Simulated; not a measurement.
**Dielectric response of BaS (001) films**

How well do thin rocksalt BaS (001) films screen a perpendicular field?

Method: plane-wave DFT, PBE, built-in PAW (set soft_1); PAW set soft_1, in the first sound run; inputs show where later runs differ.

**1. The structure**

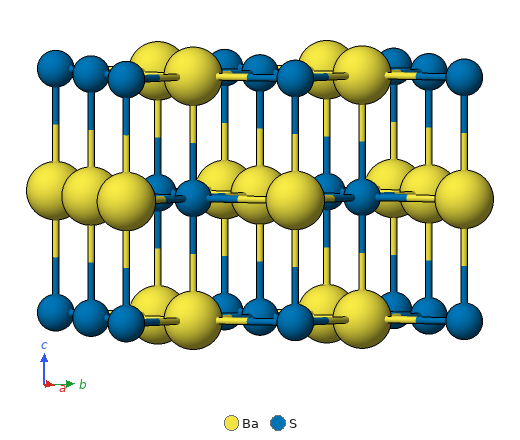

Start, viewed from the side, with the c axis up; barium yellow, sulfur blue. 2×2×1 cells are drawn. Some periodic images of atoms are drawn too.

The cell holds 6 atoms: 3 Ba and 3 S. Its edges and angles: a = 4.518 Å, b = 4.518 Å, c = 24.390 Å, α = 90.0°, β = 90.0°, γ = 90.0°. It derives from BaS (rocksalt BaS). Vacuum lies along c.

**2. Relaxing the film, 6 atoms, units 3**

The structure is relaxed first, because levels and dipoles at a surface follow the positions of the outer atoms.

Input file input.yaml:

```yaml
crystal:
  lattice:
    - [4.51841233, 0.0, 0.0]
    - [0.0, 4.51841233, 0.0]
    - [0.0, 0.0, 24.39]
  atoms:
    - { symbol: Ba, position: [0.5, 0.5, 0.36900369] }
    - { symbol: S, position: [0.0, 0.0, 0.36900369] }
    - { symbol: Ba, position: [0.0, 0.0, 0.5] }
    - { symbol: S, position: [0.5, 0.5, 0.5] }
    - { symbol: Ba, position: [0.5, 0.5, 0.63099631] }
    - { symbol: S, position: [0.0, 0.0, 0.63099631] }
kpoints:
  mp_grid: { grid: [6, 6, 1] }
hamiltonian:
  xc: pbe
  pseudopotentials: { kind: paw, paw: { folder: soft_1 } }
scf:
  occupations: { method: fixed }
  convergence: { dr2_threshold: 1.0e-09 }
efield:
  axis: 3
  dipole_correction: true
  ramp_position: 0.97
  ramp_width: 0.06
relax:
  f_tol: 0.003
  max_steps: 100
output:
  write_potential: true
  write_density: true
  volumetric_format: npy
```

Started as:

```console
$ dft run input.yaml --threads 4 --pin off --max-ram 8192MiB --backend cpu --events-out ev --progress --plain --runs-dir out
```

Numbers of over 12 decimals in the logs are rounded to 6 here.

Output:

```text
Engine: dft, aarch64-unknown-linux-gnu
Pseudopotentials: kind: paw
Pseudopotential: Ba, paw, valence charge 10, recommended cutoff 420 eV (normal), soft_1/Ba.paw
Pseudopotential: S, paw, valence charge 6, recommended cutoff 420 eV (normal), soft_1/S.paw
Functional definition: PBE
  parameter kappa = 0.804
  parameter beta = 0.066725
  exchange = pbe_x(kappa = kappa, mu = beta*pi^2/3)
  correlation = pbe_c(beta = beta)
Crystal: 6 atoms, lattice volume = 497.947 Å³
Basis set: ecut = 420 eV, 9769 PW (Γ), exchange–correlation on 64×64×360 points (8 copies of the dense FFT grid, shifted against one another)
Bands: 30, of which v1, the nominal top of the filled ones, is band 24 counted from 1 (23 counted from 0)
Symmetry: 8 space group operations
k-points: 10 of 36
Non-local potential: Ba, projectors of the file, l = 0: 3, l = 1: 2, l = 2: 2, l = 3: 2
Non-local potential: S, projectors of the file, l = 0: 2, l = 1: 2, l = 2: 1
PAW form: soft (Blöchl's): semilocal exchange-correlation on the pseudo side does not see the compensation charge
PAW one-centre angular grid: Ba, 194 points (default); XC on 64 Gauss nodes
PAW one-centre angular grid: S, 110 points (default); XC on 64 Gauss nodes
Initial density: superposition of atomic densities (neutral atoms: chi_scale 0, normalization atom)
Initial wavefunctions: pseudopotential atomic-orbital guess
Functional: x = pbe(κ = 0.804, μ = 0.219515), c = pbe(β = 0.066725)
SCF iter   1: F=—  HF=-20569.833290 eV  |F-HF|=—  |Δ(HF+E_count)|=         —  Δρ=2.29e-2  dr2=8.61e0  ethr=3.10e-3  p=0.000 e·Å  D=1.91e-14 V/Å  ΔV_dip=-0.00 eV  dr2_dipole=1.16e-11  V_vac-E_F(+/−)=8.99/8.99 eV  ⟨swp⟩=7.8  Hψ=1439  notcnv=0  defer=32
efield: sawtooth ramp at fractional position 0.9700 (set: `efield.ramp_position`, or a place that a band, a saddle search or an elastic batch's reference lends), width 0.0600; the density the first Hamiltonian is built on has a dipole p = 0.000 e·Å; the dipole correction subtracts the counter field D = 1.91e-14 V/Å, which shifts the + side's vacuum level by -0.00 eV against the − side's; the planar-averaged density in the ramp window peaks in size at 2.3e-8 e/Å³
preconditioner: auto → Resta (q_TF=auto, 1.847 Å⁻¹)  ε∞=1.9  [insulator: Δε(μ)=3.026 eV  Ē_g=11.542 eV  n_scr=50 (ndim 8)  ℏωp=10.8 eV  f_vac=0.509  ε∞_Penn≈1.9  vacuum switching on, ρ_ref=9.7e-3 e/Å³]
SCF iter   2: F=—  HF=-20567.293108 eV  |F-HF|=—  |Δ(HF+E_count)|=    2.54e0  Δρ=9.03e-3  dr2=5.81e-1  ethr=3.10e-3  p=0.000 e·Å  D=3.23e-7 V/Å  ΔV_dip=-0.00 eV  dr2_dipole=1.56e-11  V_vac-E_F(+/−)=5.63/5.63 eV  ⟨swp⟩=4.1  Hψ=754  notcnv=0  defer=35
density mixer auto → msr1: gapped (density of states about μ 0.04 of a free-electron gas's, 50 screened modes)
SCF iter   3: F=—  HF=-20567.254959 eV  |F-HF|=—  |Δ(HF+E_count)|=   3.81e-2  Δρ=4.38e-3  dr2=1.57e-1  ethr=1.21e-3  p=0.000 e·Å  D=1.09e-6 V/Å  ΔV_dip=-0.00 eV  dr2_dipole=4.22e-12  V_vac-E_F(+/−)=4.94/4.94 eV  ⟨swp⟩=2.1  Hψ=327  notcnv=0  defer=38
SCF iter   4: F=—  HF=-20567.278923 eV  |F-HF|=—  |Δ(HF+E_count)|=   2.40e-2  Δρ=6.82e-4  dr2=3.10e-3  ethr=3.27e-4  p=-0.000 e·Å  D=-1.74e-6 V/Å  ΔV_dip=0.00 eV  dr2_dipole=3.41e-11  V_vac-E_F(+/−)=4.18/4.18 eV  ⟨swp⟩=3.3  Hψ=453  notcnv=0  defer=38
SCF iter   5: F=—  HF=-20567.279869 eV  |F-HF|=—  |Δ(HF+E_count)|=   9.46e-4  Δρ=2.72e-4  dr2=5.12e-4  ethr=6.46e-6  p=-0.000 e·Å  D=-2.96e-6 V/Å  ΔV_dip=0.00 eV  dr2_dipole=2.08e-10  V_vac-E_F(+/−)=4.15/4.15 eV  ⟨swp⟩=3.9  Hψ=562  notcnv=0  defer=40
SCF iter   6: F=—  HF=-20567.280108 eV  |F-HF|=—  |Δ(HF+E_count)|=   2.39e-4  Δρ=7.20e-5  dr2=6.74e-5  ethr=1.07e-6  p=0.000 e·Å  D=3.03e-6 V/Å  ΔV_dip=-0.00 eV  dr2_dipole=2.96e-10  V_vac-E_F(+/−)=4.17/4.17 eV  ⟨swp⟩=2.3  Hψ=447  notcnv=0  defer=40
SCF iter   7: F=—  HF=-20567.280124 eV  |F-HF|=—  |Δ(HF+E_count)|=   1.64e-5  Δρ=2.70e-5  dr2=6.26e-6  ethr=1.40e-7  p=-0.000 e·Å  D=-1.28e-6 V/Å  ΔV_dip=0.00 eV  dr2_dipole=8.66e-11  V_vac-E_F(+/−)=4.17/4.17 eV  ⟨swp⟩=2.6  Hψ=510  notcnv=0  defer=36
SCF iter   8: F=—  HF=-20567.280125 eV  |F-HF|=—  |Δ(HF+E_count)|=   4.69e-7  Δρ=6.80e-6  dr2=3.62e-7  ethr=1.30e-8  p=0.000 e·Å  D=1.06e-6 V/Å  ΔV_dip=-0.00 eV  dr2_dipole=3.01e-11  V_vac-E_F(+/−)=4.17/4.17 eV  ⟨swp⟩=2.0  Hψ=488  notcnv=0  defer=34
SCF iter   9: F=—  HF=-20567.280292 eV  |F-HF|=—  |Δ(HF+E_count)|=   1.67e-4  Δρ=2.55e-6  dr2=5.12e-8  ethr=7.54e-10  p=-0.000 e·Å  D=-6.52e-7 V/Å  ΔV_dip=0.00 eV  dr2_dipole=2.20e-11  V_vac-E_F(+/−)=4.17/4.17 eV  ⟨swp⟩=2.0  Hψ=505  notcnv=0  defer=31
SCF iter  10: F=—  HF=-20567.280292 eV  |F-HF|=—  |Δ(HF+E_count)|=   5.97e-8  Δρ=4.10e-7  dr2=1.50e-9  ethr=1.07e-10  p=0.000 e·Å  D=2.22e-6 V/Å  ΔV_dip=-0.00 eV  dr2_dipole=1.66e-10  V_vac-E_F(+/−)=4.17/4.17 eV  ⟨swp⟩=2.0  Hψ=492  notcnv=0  defer=31
SCF iter  11: F=-20567.280292 eV  HF=-20567.280292 eV  |F-HF|=9.46e-10  |Δ(HF+E_count)|=   1.39e-9  Δρ=1.52e-7  dr2=7.51e-10  ethr=2.08e-12  p=-0.000 e·Å  D=-2.87e-6 V/Å  ΔV_dip=0.00 eV  dr2_dipole=3.28e-10  V_vac-E_F(+/−)=4.17/4.17 eV  ⟨swp⟩=8.5  Hψ=1829  notcnv=0
SCF 1 converged in 11 iterations: F = -20567.280292 eV  dr2 = 7.51e-10
  greatest PAW one-centre occupation: 0.956 electrons in one spin orbital (limit 2), on the Ba atom at site 2 (counted from 0), in its partial waves of l = 0
relax step   1: F+E_penalty+E_count = -20567.28029169 eV  Δ(F+E_penalty+E_count) = +0.000e0 eV  max|allowed force component| = 1.072e-1 eV/Å  Δτ_max = 0.0000 Å  (11 SCF iters, accepted)
Initial density: handed on by an earlier stage of this run
Initial wavefunctions: those handed on with the density
iter 1 solved again at ethr=1.48e-5 eV; its pass at ethr=3.10e-3 eV (dr2=7.09e-3 eV) is discarded
SCF iter   1: F=—  HF=-20567.281224 eV  |F-HF|=—  |Δ(HF+E_count)|=         —  Δρ=8.95e-4  dr2=7.67e-3  ethr=1.48e-5  p=-0.000 e·Å  D=-2.87e-6 V/Å  ΔV_dip=0.00 eV  dr2_dipole=1.54e-9  V_vac-E_F(+/−)=4.18/4.18 eV  ⟨swp⟩=3.2  Hψ=1179  notcnv=0  defer=40
efield: sawtooth ramp at fractional position 0.9700 (set: `efield.ramp_position`, or a place that a band, a saddle search or an elastic batch's reference lends), width 0.0600; the density the first Hamiltonian is built on has a dipole p = -0.000 e·Å; the dipole correction subtracts the counter field D = -2.87e-6 V/Å, which shifts the + side's vacuum level by +0.00 eV against the − side's; the planar-averaged density in the ramp window peaks in size at 2.7e-8 e/Å³
[...]
SCF iter   2: F=—  HF=-20567.284425 eV  |F-HF|=—  |Δ(HF+E_count)|=   2.11e-4  Δρ=1.50e-4  dr2=1.79e-4  ethr=2.25e-6  p=0.000 e·Å  D=1.02e-7 V/Å  ΔV_dip=-0.00 eV  dr2_dipole=4.09e-11  V_vac-E_F(+/−)=4.24/4.24 eV  ⟨swp⟩=2.5  Hψ=480  notcnv=0  defer=40  κ⁻¹=1.0e0(r=1)
density mixer auto → broyden: gapped, where msr1 would fit the directions that read negative (density of states about μ 0.04 of a free-electron gas's, 50 screened modes)
SCF iter   3: F=—  HF=-20567.284409 eV  |F-HF|=—  |Δ(HF+E_count)|=   1.61e-5  Δρ=6.75e-5  dr2=3.92e-5  ethr=3.74e-7  p=0.000 e·Å  D=1.62e-6 V/Å  ΔV_dip=-0.00 eV  dr2_dipole=2.54e-11  V_vac-E_F(+/−)=4.23/4.23 eV  ⟨swp⟩=2.5  Hψ=504  notcnv=0  defer=39  κ⁻¹=1.0e-1(r=2)
SCF iter   4: F=—  HF=-20567.284411 eV  |F-HF|=—  |Δ(HF+E_count)|=   2.07e-6  Δρ=2.09e-5  dr2=2.22e-6  ethr=8.18e-8  p=0.000 e·Å  D=2.67e-7 V/Å  ΔV_dip=-0.00 eV  dr2_dipole=8.27e-12  V_vac-E_F(+/−)=4.22/4.22 eV  ⟨swp⟩=2.0  Hψ=372  notcnv=0  defer=32  κ⁻¹=3.2e-3(r=3)
SCF iter   5: F=—  HF=-20567.284575 eV  |F-HF|=—  |Δ(HF+E_count)|=   1.64e-4  Δρ=5.08e-6  dr2=1.31e-7  ethr=4.62e-9  p=0.000 e·Å  D=1.21e-6 V/Å  ΔV_dip=-0.00 eV  dr2_dipole=7.68e-12  V_vac-E_F(+/−)=4.22/4.22 eV  ⟨swp⟩=2.2  Hψ=473  notcnv=0  defer=22  κ⁻¹=6.3e-4(r=4)
SCF iter   6: F=—  HF=-20567.284575 eV  |F-HF|=—  |Δ(HF+E_count)|=   1.13e-7  Δρ=1.70e-6  dr2=1.27e-8  ethr=2.74e-10  p=0.000 e·Å  D=5.78e-7 V/Å  ΔV_dip=-0.00 eV  dr2_dipole=9.35e-13  V_vac-E_F(+/−)=4.22/4.22 eV  ⟨swp⟩=2.0  Hψ=459  notcnv=0  defer=22  κ⁻¹=2.0e-5(r=5)
SCF iter   7: F=-20567.284575 eV  HF=-20567.284575 eV  |F-HF|=1.41e-9  |Δ(HF+E_count)|=   1.66e-8  Δρ=4.05e-7  dr2=9.89e-10  ethr=2.08e-12  p=0.000 e·Å  D=9.00e-7 V/Å  ΔV_dip=-0.00 eV  dr2_dipole=3.07e-12  V_vac-E_F(+/−)=4.22/4.22 eV  ⟨swp⟩=6.3  Hψ=1945  notcnv=0
SCF 3 converged in 7 iterations: F = -20567.284575 eV  dr2 = 9.89e-10
relax step   3: F+E_penalty+E_count = -20567.28457494 eV  Δ(F+E_penalty+E_count) = -1.613e-3 eV  max|allowed force component| = 4.746e-3 eV/Å  Δτ_max = 0.0170 Å  (7 SCF iters, accepted)
SCF iter   1: F=—  HF=-20567.284428 eV  |F-HF|=—  |Δ(HF+E_count)|=         —  Δρ=3.37e-5  dr2=3.53e-5  ethr=2.33e-7  p=0.000 e·Å  D=9.00e-7 V/Å  ΔV_dip=-0.00 eV  dr2_dipole=3.26e-11  V_vac-E_F(+/−)=4.22/4.22 eV  ⟨swp⟩=2.6  Hψ=593  notcnv=0  defer=40
efield: sawtooth ramp at fractional position 0.9700 (set: `efield.ramp_position`, or a place that a band, a saddle search or an elastic batch's reference lends), width 0.0600; the density the first Hamiltonian is built on has a dipole p = 0.000 e·Å; the dipole correction subtracts the counter field D = 9.00e-7 V/Å, which shifts the + side's vacuum level by -0.00 eV against the − side's; the planar-averaged density in the ramp window peaks in size at 7.5e-8 e/Å³
preconditioner: auto → Resta (q_TF=auto, 1.847 Å⁻¹)  ε∞=2.0  [insulator: Δε(μ)=2.199 eV  Ē_g=10.707 eV  n_scr=50 (ndim 8)  ℏωp=10.8 eV  f_vac=0.567  ε∞_Penn≈2.0  vacuum switching on, ρ_ref=8.3e-3 e/Å³]
SCF iter   2: F=—  HF=-20567.284421 eV  |F-HF|=—  |Δ(HF+E_count)|=   6.85e-6  Δρ=1.44e-5  dr2=1.78e-6  ethr=7.35e-8  p=-0.000 e·Å  D=-3.70e-7 V/Å  ΔV_dip=0.00 eV  dr2_dipole=4.33e-12  V_vac-E_F(+/−)=4.22/4.22 eV  ⟨swp⟩=2.0  Hψ=455  notcnv=0  defer=23  κ⁻¹=1.0e0(r=1)
density mixer auto → broyden: gapped, where msr1 would fit the directions that read negative (density of states about μ 0.04 of a free-electron gas's, 50 screened modes)
SCF iter   3: F=—  HF=-20567.284584 eV  |F-HF|=—  |Δ(HF+E_count)|=   1.63e-4  Δρ=7.51e-6  dr2=2.86e-7  ethr=3.70e-9  p=0.000 e·Å  D=1.63e-8 V/Å  ΔV_dip=-0.00 eV  dr2_dipole=5.05e-13  V_vac-E_F(+/−)=4.22/4.22 eV  ⟨swp⟩=2.0  Hψ=487  notcnv=0  defer=17  κ⁻¹=8.1e-3(r=2)
SCF iter   4: F=—  HF=-20567.284584 eV  |F-HF|=—  |Δ(HF+E_count)|=   6.74e-9  Δρ=1.65e-6  dr2=1.96e-8  ethr=5.95e-10  p=-0.000 e·Å  D=-2.22e-7 V/Å  ΔV_dip=0.00 eV  dr2_dipole=2.34e-13  V_vac-E_F(+/−)=4.22/4.22 eV  ⟨swp⟩=2.1  Hψ=491  notcnv=0  defer=17  κ⁻¹=1.6e-3(r=3)
SCF iter   5: F=—  HF=-20567.284584 eV  |F-HF|=—  |Δ(HF+E_count)|=   4.25e-9  Δρ=5.69e-7  dr2=1.72e-9  ethr=4.08e-11  p=-0.000 e·Å  D=-1.17e-7 V/Å  ΔV_dip=0.00 eV  dr2_dipole=3.04e-14  V_vac-E_F(+/−)=4.22/4.22 eV  ⟨swp⟩=2.6  Hψ=438  notcnv=0  defer=17  κ⁻¹=3.8e-5(r=4)
SCF iter   6: F=-20567.284584 eV  HF=-20567.284584 eV  |F-HF|=4.37e-11  |Δ(HF+E_count)|=  9.82e-10  Δρ=1.18e-7  dr2=1.01e-10  ethr=2.08e-12  p=-0.000 e·Å  D=-1.80e-7 V/Å  ΔV_dip=0.00 eV  dr2_dipole=2.20e-13  V_vac-E_F(+/−)=4.22/4.22 eV  ⟨swp⟩=7.9  Hψ=1771  notcnv=0
SCF 4 converged in 6 iterations: F = -20567.284584 eV  dr2 = 1.01e-10
relax step   4: F+E_penalty+E_count = -20567.28458352 eV  Δ(F+E_penalty+E_count) = -8.582e-6 eV  max|allowed force component| = 4.521e-4 eV/Å  Δτ_max = 0.0016 Å  (6 SCF iters, accepted)
NSCF: frozen V_eff on 10 k-points
the band table was solved once a step of the walk had ended and its energy, with any forces and stress, was formed, with the checks that follow a solve (2091 applications of the Hamiltonian). They found nothing against the state; the energy, forces and stress were not computed again (output.eigenvalues in the input reference)
SCF converged after 6 iterations
Stability not checked: this state was not tested for a lower state beside it, because the mixer in use, unlike msr1, does not test its closes by its own steps (another_mixer; see scf.mixing.algorithm and scf.lower_state_search)
Free energy (F): -20567.284584 eV
Harris-Foulkes:  -20567.284584 eV  (|F-HF|=4.37e-11)
Internal energy: -20567.284584 eV  (E = F + TS)
E sigma→0 (E₀):  -20567.284584 eV
Fermi energy:    -0.210736 eV
Dipole field:    D = -0.000001 V/Å  (p = -0.000002 e·Å, saw-weighted, corrected)
Work function:   Φ+ = 4.2197 eV   Φ− = 4.2197 eV
Levels:          The Fermi level and band energies are counted from a zero that moves with the ramp; work functions are not
--- Per-component energies (eV) ---
  E_band       = -449.982735
  E_kinetic    = 794.116375
  E_local      = -17569.764482  (includes V_loc(G=0)·N_el)
  E_nonlocal   = 382.125493
  E_hartree    = 8366.138517
  E_xc         = -862.740828
  E_vxc        = -634.075275  (∫ρ·V_xc dr)
  E_paw        = -17411.423935  (= ΣΔE_a)
  E_vpaw       = -154.662669  (= ΣTr[D̂ρ^β])
  E_aug_tail   = -0.000006  (compensation charges beyond the density's cutoff)
  E_efield     = 0.000000  (sawtooth field / dipole correction)
  E_vefield    = -0.000000  (∫n·V_field dr)
  E_ewald      = 5734.264283
  E_smearing   = -0.000000  (= −TS)
  E_closure    = -0.000000  (closes the sum)
  Σ components = -20567.284584   (vs F -20567.284584, Δ=0.00e0)
--- Forces (eV/Å), atoms counted from 1 ---
  atom   1  Ba     0.00000000     0.00000000     0.00015552
  atom   2  S     -0.00000000     0.00000000     0.00044940
  atom   3  Ba    -0.00000000     0.00000000     0.00000269
  atom   4  S     -0.00000000     0.00000000    -0.00000227
  atom   5  Ba     0.00000000     0.00000000    -0.00015333
  atom   6  S     -0.00000000     0.00000000    -0.00045216
  max |Σ_I F_I| component: 1.47e-7 eV/Å
--- Band table (eV; the first three rows and the last of 10) ---
  k-point 0: bands = [... 20 lower, -0.2679, -0.2679, -0.2107, -0.2107, 1.9900, 2.5179, 2.6843, 3.0993, ... 2 higher]
  k-point 1: bands = [... 20 lower, -0.6960, -0.5350, -0.5005, -0.4849, 2.5222, 2.9225, 2.9947, 3.2841, ... 2 higher]
  k-point 2: bands = [... 20 lower, -0.9767, -0.9726, -0.9311, -0.5824, 3.4437, 3.6552, 3.8040, 3.9757, ... 2 higher]
  k-point 9: bands = [... 20 lower, -0.5645, -0.4304, -0.4304, -0.2653, 2.3102, 2.3102, 3.5833, 3.5833, ... 2 higher]
--- Relaxed structure (4 steps of the walk, 4 accepted, 0 SCFs on fresh bases) ---
  F+E_penalty+E_count = -20567.28458352 eV   max|allowed force component| = 4.521e-4 eV/Å
  atoms:
    - { symbol: Ba, position: [0.5, 0.5, 0.370565] }
    - { symbol: S, position: [0, 0.0, 0.369939] }
    - { symbol: Ba, position: [0, 0.0, 0.500000] }
    - { symbol: S, position: [0.5, 0.5, 0.500000] }
    - { symbol: Ba, position: [0.5, 0.5, 0.629435] }
    - { symbol: S, position: [0, 0.0, 0.630061] }
```

The job ended after 13 s (4 threads of Arm Neoverse V1, shared host; peak memory 0.76 GiB; 50 s of CPU time).

The steps of the relaxation:

| step | energy less that of the first step (eV) | largest force component (eV/Å) |
| --- | --- | --- |
| 1 | 0.0000 | 0.1072 |
| 2 | -0.0027 | 0.0805 |
| 3 | -0.0043 | 0.0047 |
| 4 | -0.0043 | 0.0005 |

Forces are held to the 8 operations that the run works with; a distortion that breaks them can't arise in this run.

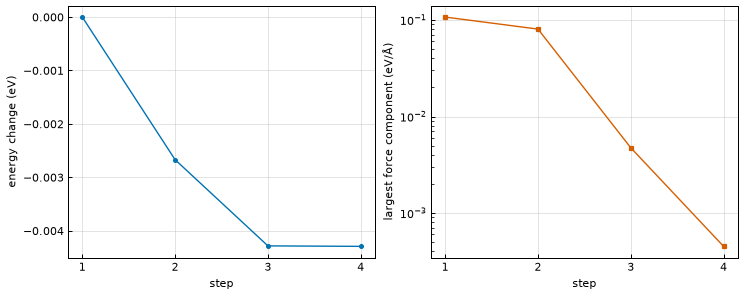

Energy and largest force along the relaxation.

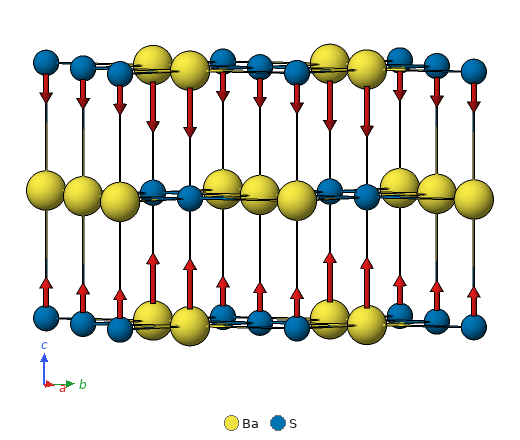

Displacements in the relaxation, exaggerated; the longest in the cell stands for 0.04 Å. 2×2×1 cells are drawn. Some periodic images of atoms are drawn too.

The atoms that moved most (Å):

| atom | dx | dy | dz | length |
| --- | --- | --- | --- | --- |
| Ba5 | 0.000 | 0.000 | -0.038 | 0.038 |
| Ba1 | 0.000 | 0.000 | 0.038 | 0.038 |
| S2 | 0.000 | 0.000 | 0.023 | 0.023 |
| S6 | 0.000 | 0.000 | -0.023 | 0.023 |

The relaxed structure:

```xyz
6
Lattice="4.5184 0.0000 0.0000 0.0000 4.5184 0.0000 0.0000 0.0000 24.3900" Properties=species:S:1:pos:R:3
Ba    2.2592    2.2592    9.0381
S     0.0000    0.0000    9.0228
Ba    0.0000    0.0000   12.1950
S     2.2592    2.2592   12.1950
Ba    2.2592    2.2592   15.3519
S     0.0000    0.0000   15.3672
```

Numbers from this step:

```yaml
gap_on_the_k_mesh: 2.201 eV
dipole_along_the_normal: -1.60e-6 e·Å
ionisation_energy_upper_face: 4.220 eV
electron_affinity_upper_face: 2.019 eV
```

Running mean over 3.195 Å of the planar mean; the ramp of the sawtooth is left out. Electron's electrostatic potential energy less the highest filled level against z:

| z (Å) | electron's electrostatic potential energy less the highest filled level (eV) |
| --- | --- |
| 3 | 4.22 |
| 4 | 4.22 |
| 5 | 4.21 |
| 6 | 4.10 |
| 7 | 2.62 |
| 8 | -1.49 |
| 9 | -2.53 |
| 10 | -2.64 |
| 11 | -2.69 |
| 12 | -2.59 |
| 13 | -2.63 |
| 14 | -2.70 |
| 15 | -2.57 |
| 16 | -2.23 |
| 17 | 0.979 |
| 18 | 3.90 |
| 19 | 4.19 |
| 20 | 4.22 |
| 21 | 4.22 |

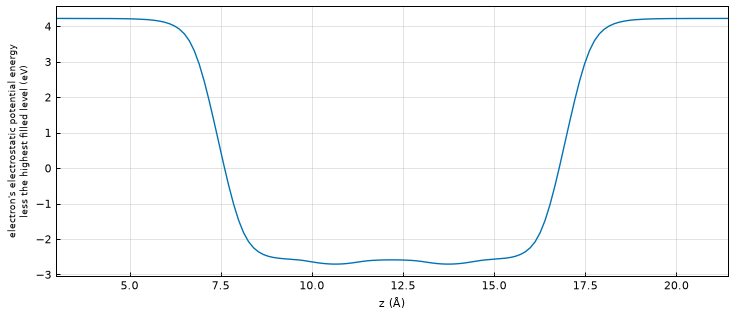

Electron's electrostatic potential energy less the highest filled level, plotted against z.

The relaxation took 4 steps and lowered the energy by 0.0043 eV; the largest force on the free atoms ends at 4.5e-4 eV/Å.

The gap is 2.20 eV, with the valence edge 4.22 eV and the conduction edge 2.02 eV under the upper vacuum level.

(Part 1 of 5 ends here.)

[Logs are printed without paths, hosts, clocks, repeated set-up lines and the standing remarks that a program may print on its own settings, such as how far it seeks lower states.]

[Hosts, paths, dates, database ids (printed as entryN), source tags and the programs' standing remarks are cut or masked in the printed files.]

[Maps of the electrostatic potential energy from the program leave out the sawtooth potential of an applied field or a dipole correction, so their vacuum need not be flat; planar profiles and work functions include it.]
